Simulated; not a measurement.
# Eu: single-point calculation

- system: Eu (Fm-3m, 1 atom in the cell)
- method: DFT, PBE, PAW with the program's default frozen-core files, scalar-relativistic, spin-polarised

Its volume is 0.89 times that of the source entry. It belongs to a series of runs on one base structure; here: volume scaled by 0.889, to set the pressure. Figures and captions count atoms from 1; the log counts them from 0 in places.

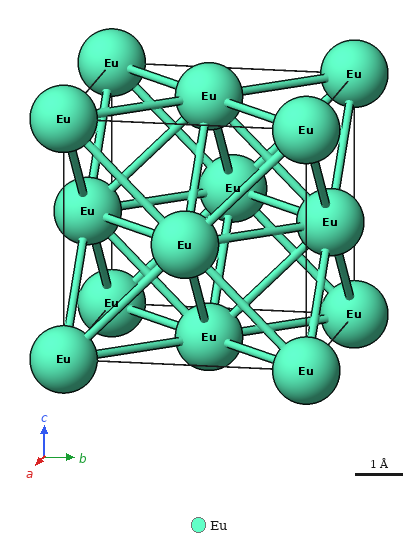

Figure 1. The input geometry (ball-and-stick view of the cell 4 times as large as that of the calculation, set on its symmetry axes, seen slightly off an axis). An atom can appear more than once, as a periodic image. Near neighbours in the periodic cell (some may lie outside the picture): Eu has 12 Eu at 3.74 Å.

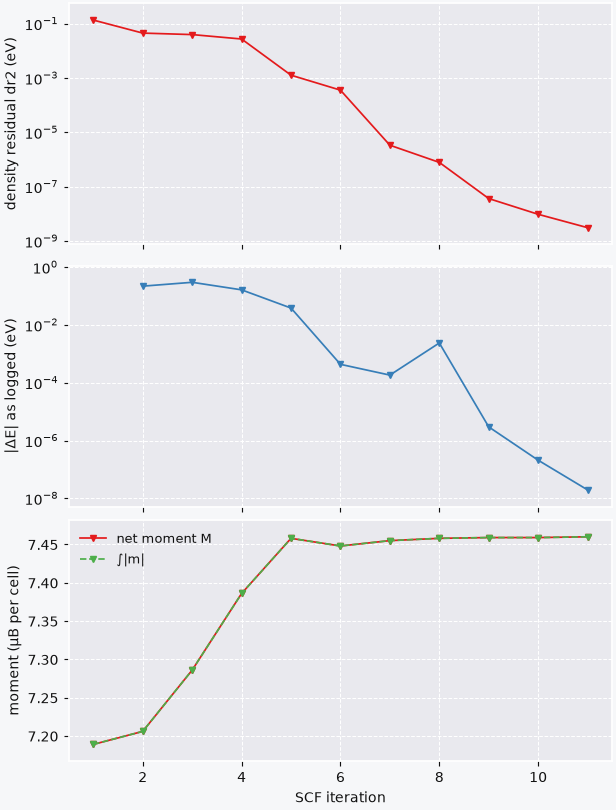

Figure 2. Convergence of the self-consistent field: density residual dr2, size of the energy change and magnetic moment against the SCF iteration. The residual falls at every step. The net moment goes from 7.2 to 7.5 μB per cell.

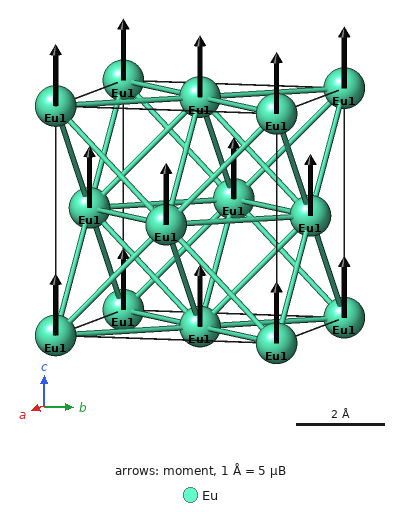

Figure 3. Magnetic moments of the sites as black arrows (ball-and-stick view of the cell 4 times as large as that of the calculation, set on its symmetry axes, seen slightly off an axis; atoms are numbered from 1 in the order of the input); small moments hardly show. The run is collinear, so the axis drawn is arbitrary. Site moments: Eu1 (7.13 μB). They are counted near the atoms and needn't add up to the moment of the cell.

These pictures come from the run below.

Input
```yaml
crystal:
  lattice:
    - [0.0, 2.6435957709, 2.6435957709]
    - [2.6435957709, 0.0, 2.6435957709]
    - [2.6435957709, 2.6435957709, 0.0]
  atoms:
    - { symbol: Eu, position: [0.0, 0.0, 0.0], spin: 7.0 }
magnetization:
  spin_polarized: true
kpoints:
  mp_grid: { grid: [13, 13, 13] }
scf:
  occupations: { method: fermi_dirac, width: 0.1 }
hamiltonian:
  xc: pbe
  pseudopotentials: { kind: paw }
output:
  forces: true
  stress: true
  eigenvalues: true
```

Command:
```bash
dft run input.yaml --threads 2 --pin off --max-ram 7168MiB --backend cpu --events-out ev --progress --plain --runs-dir out
```

The program's output
```
Engine: dft, aarch64-unknown-linux-gnu
Pseudopotentials: kind: paw
Pseudopotential: Eu, paw, valence charge 17, recommended cutoff 420 eV (normal), Eu.paw
Functional definition: PBE
  parameter kappa = 0.804
  parameter beta = 0.06672455060314922
  exchange = pbe_x(kappa = kappa, mu = beta*pi^2/3)
  correlation = pbe_c(beta = beta)
Crystal: 1 atoms, lattice volume = 36.950 Å³
Basis set: ecut = 420 eV, 725 PW (Γ), exchange–correlation on 50×50×50 points (8 copies of the dense FFT grid, shifted against one another)
Bands: 16, of which v1, the nominal top of the filled ones, is band 9 counted from 1 (8 counted from 0)
Symmetry: 48 space group operations
Space group: Fm-3m (ITA 225), of the structure as read, at distance tolerance 3.3e-5 Å
Magnetic group: BNS 225.116 (UNI 1618), of the structure as read, at distance tolerance 3.3e-5 Å
k-points: 84 of 2197
Non-local potential: Eu, projectors of the file, l = 0: 3, l = 1: 2, l = 2: 2, l = 3: 3
PAW form: soft (Blöchl's): semilocal exchange-correlation on the pseudo side does not see the compensation charge
PAW one-centre angular grid: Eu, 590 points (default); XC on 64 Gauss nodes
Initial density: superposition of atomic densities (chi_scale 0.1, normalization cell)
Starting moments: Σ|m| = 7 μB on 1 of 1 site
Initial wavefunctions: pseudopotential atomic-orbital guess
Functional: x = pbe(κ = 0.804, μ = 0.2195149727645171), c = pbe(β = 0.06672455060314922)
iter 1 solved again at ethr=8.01e-4 eV; its pass at ethr=3.10e-3 eV (dr2=1.36e-1 eV) is discarded
SCF iter   1: F=—  HF=-8765.772531 eV  |F-HF|=—  |Δ(HF+E_count)|=         —  Δρ=4.05e-2 (↑4.05e-2 ↓2.09e-2)  dr2=1.37e-1  dr2_m=3.08e-1  M=7.189 μB ∫|m|=7.189 μB  β_m=0.30  ethr=8.01e-4  ⟨swp⟩=1.0  Hψ=16087  notcnv=0
Mixer restart at iter 1: flushing history
preconditioner: auto → Kerker (q_TF=auto, 2.397 Å⁻¹)  [metal: Δε(μ)=0.018 eV  Ē_g=11.724 eV  σ=0.100 eV  W_gap=0.05  n_scr=14 (ndim 8)  ℏωp=23.7 eV  f_vac=0.000  D(μ)=3.66/eV (n_scr^D=58)]
spin=Collinear: Kerker preconditioning applied to the charge; magnetization (m = ρ↑ − ρ↓) channel mixes plain (no charge-response kernel on spin).
SCF iter   2: F=—  HF=-8765.992372 eV  |F-HF|=—  |Δ(HF+E_count)|=   2.20e-1  Δρ=2.60e-2 (↑2.60e-2 ↓1.48e-2)  dr2=4.54e-2  dr2_m=1.37e-1  M=7.206 μB ∫|m|=7.206 μB  β_m=0.49  ethr=8.01e-4  ⟨swp⟩=3.0  Hψ=5296  notcnv=0
SCF iter   3: F=—  HF=-8766.291853 eV  |F-HF|=—  |Δ(HF+E_count)|=   2.99e-1  Δρ=1.46e-2 (↑1.46e-2 ↓4.31e-3)  dr2=4.00e-2  dr2_m=2.79e-2  M=7.286 μB ∫|m|=7.286 μB  β_m=0.69  ethr=2.67e-4  ⟨swp⟩=2.2  Hψ=5784  notcnv=0
SCF iter   4: F=—  HF=-8766.455750 eV  |F-HF|=—  |Δ(HF+E_count)|=   1.64e-1  Δρ=6.46e-3 (↑6.46e-3 ↓2.48e-3)  dr2=2.75e-2  dr2_m=2.31e-3  M=7.386 μB ∫|m|=7.386 μB  β_m=0.85  ethr=2.35e-4  ⟨swp⟩=2.4  Hψ=5507  notcnv=0
SCF iter   5: F=—  HF=-8766.494137 eV  |F-HF|=—  |Δ(HF+E_count)|=   3.84e-2  Δρ=9.25e-4 (↑9.25e-4 ↓8.53e-4)  dr2=1.28e-3  dr2_m=3.55e-5  M=7.458 μB ∫|m|=7.458 μB  β_m=0.92  ethr=1.62e-4  ⟨swp⟩=2.6  Hψ=6366  notcnv=0
SCF iter   6: F=—  HF=-8766.494571 eV  |F-HF|=—  |Δ(HF+E_count)|=   4.34e-4  Δρ=7.74e-4 (↑7.74e-4 ↓2.98e-4)  dr2=3.60e-4  dr2_m=5.90e-5  M=7.448 μB ∫|m|=7.448 μB  β_m=0.96  ethr=7.51e-6  ⟨swp⟩=2.0  Hψ=5178  notcnv=0
SCF iter   7: F=—  HF=-8766.494755 eV  |F-HF|=—  |Δ(HF+E_count)|=   1.84e-4  Δρ=7.70e-5 (↑7.70e-5 ↓7.03e-5)  dr2=3.38e-6  dr2_m=1.18e-6  M=7.455 μB ∫|m|=7.455 μB  β_m=0.98  ethr=2.11e-6  ⟨swp⟩=2.0  Hψ=4858  notcnv=0
SCF iter   8: F=—  HF=-8766.492372 eV  |F-HF|=—  |Δ(HF+E_count)|=   2.38e-3  Δρ=5.44e-5 (↑5.44e-5 ↓2.17e-5)  dr2=7.88e-7  dr2_m=3.60e-7  M=7.458 μB ∫|m|=7.458 μB  β_m=0.99  ethr=1.99e-8  ⟨swp⟩=2.0  Hψ=4241  notcnv=0
SCF iter   9: F=—  HF=-8766.492375 eV  |F-HF|=—  |Δ(HF+E_count)|=   2.97e-6  Δρ=1.02e-5 (↑1.02e-5 ↓9.23e-6)  dr2=3.67e-8  dr2_m=2.56e-8  M=7.459 μB ∫|m|=7.459 μB  β_m=1.00  ethr=4.64e-9  ⟨swp⟩=2.0  Hψ=4187  notcnv=0
SCF iter  10: F=—  HF=-8766.492375 eV  |F-HF|=—  |Δ(HF+E_count)|=   2.09e-7  Δρ=4.42e-6 (↑4.42e-6 ↓2.27e-6)  dr2=9.67e-9  dr2_m=2.25e-9  M=7.459 μB ∫|m|=7.459 μB  β_m=1.00  ethr=2.16e-10  ⟨swp⟩=2.1  Hψ=4252  notcnv=0
SCF iter  11: F=-8766.492375 eV  HF=-8766.492375 eV  |F-HF|=2.58e-9  |Δ(HF+E_count)|=   1.96e-8  Δρ=3.12e-6 (↑3.12e-6 ↓7.58e-7)  dr2=3.11e-9  dr2_m=9.20e-10  M=7.460 μB ∫|m|=7.460 μB  ethr=5.69e-11  ⟨swp⟩=1.6  Hψ=8148  notcnv=0
SCF 1 converged in 11 iterations: F = -8766.492375 eV  dr2 = 3.11e-9
  greatest PAW one-centre occupation: 1.001 electrons in one spin orbital (limit 2), on the Eu atom at site 0 (counted from 0), in its partial waves of l = 0
SCF converged after 11 iterations
Magnetization: 7.4596 μB (12.2298 up, 4.7702 down)
Absolute magnetization: 7.4596 μB (∫|ρ↑−ρ↓|, with the PAW one-centre terms)
Spin contamination: 0.0053 ħ² per cell (⟨S²⟩ above its minimum at these occupations)
Per-site moments (μB) at R_I (Å): [(7.125069125485307, 1.5421762094635618)]
Free energy (F): -8766.492375 eV
Harris-Foulkes:  -8766.492375 eV  (|F-HF|=2.58e-9)
Internal energy: -8766.422730 eV  (E = F + TS)
E sigma→0 (E₀):  -8766.457552 eV
Entropy (-TS):   -0.069645 eV (-69.645 meV/atom)
Fermi energy:    10.582122 eV
--- Per-component energies (eV) ---
  E_band       = -20.566983
  E_kinetic    = 354.037787
  E_local      = -2021.674356  (includes V_loc(G=0)·N_el)
  E_nonlocal   = 468.465840
  E_hartree    = 800.627555
  E_xc         = -178.365502
  E_vxc        = -204.334650  (∫ρ·V_xc dr)
  E_paw        = -6385.163662  (= ΣΔE_a)
  E_vpaw       = -218.319632  (= ΣTr[D̂ρ^β])
  E_aug_tail   = -0.000000  (compensation charges beyond the density's cutoff)
  E_ewald      = -1804.350392
  E_smearing   = -0.069645  (= −TS)
  E_closure    = 0.000000  (closes the sum)
  Σ components = -8766.492375   (vs F -8766.492375, Δ=0.00e0)
--- Forces (eV/Å), atoms counted from 1 ---
  atom   1  Eu    -0.00000000    -0.00000000     0.00000000
  max |Σ_I F_I| component: 5.14e-32 eV/Å
--- Stress (GPa, compression-positive) ---
        2.160858      -0.000000      -0.000000
       -0.000000       2.160858      -0.000000
       -0.000000       0.000000       2.160858
  P = ⅓ Tr σ = 2.1609 GPa (21.609 kbar)
--- Band table (eV; the first three rows and the last of 168) ---
  k-point 0 ↑: bands = ["-30.9470", "-9.3810", "-9.3810", "-9.3810", "6.0032", "9.8618", "10.0105", "10.0105", "10.0105", "10.1654", "10.1654", "10.1654", "12.4376", "12.4376", "12.4376", "14.6574"]
  k-point 1 ↑: bands = ["-30.9437", "-9.4221", "-9.3861", "-9.3861", "6.1535", "9.8598", "10.0056", "10.0158", "10.0158", "10.1488", "10.1488", "10.1658", "12.2927", "12.5212", "12.5212", "14.5760"]
  k-point 2 ↑: bands = ["-30.9347", "-9.5342", "-9.4002", "-9.4002", "6.5784", "9.8569", "9.9922", "10.0304", "10.0304", "10.1102", "10.1102", "10.1668", "11.9528", "12.6993", "12.6993", "14.4486"]
  k-point 83 ↓: bands = ["-27.7326", "-7.5045", "-7.4357", "-7.2301", "10.7741", "11.9958", "12.2301", "13.7223", "14.6250", "14.6339", "14.8419", "14.8881", "14.8884", "14.9171", "15.5801", "18.1081"]
```

Summary

| quantity | value |
| --- | --- |
| outcome | converged |
| space group (tolerance 0.01 Å) | Fm-3m (225) |
| electrons treated | 17 |
| free energy | −8766.4924 eV |
| Fermi energy | 10.582 eV |
| net moment of the cell | 7.46 μB |
| integrated absolute moment | 7.46 μB |
| pressure | 2.16 GPa |
| largest force (length of the vector) | under 0.001 eV/Å |
| hardware | 2 threads of Arm Neoverse V2, 112 GiB of memory available, shared host |
| wall time | 4.8 s (CPU time 8.9 s) |
| peak memory | 0.4 GiB |
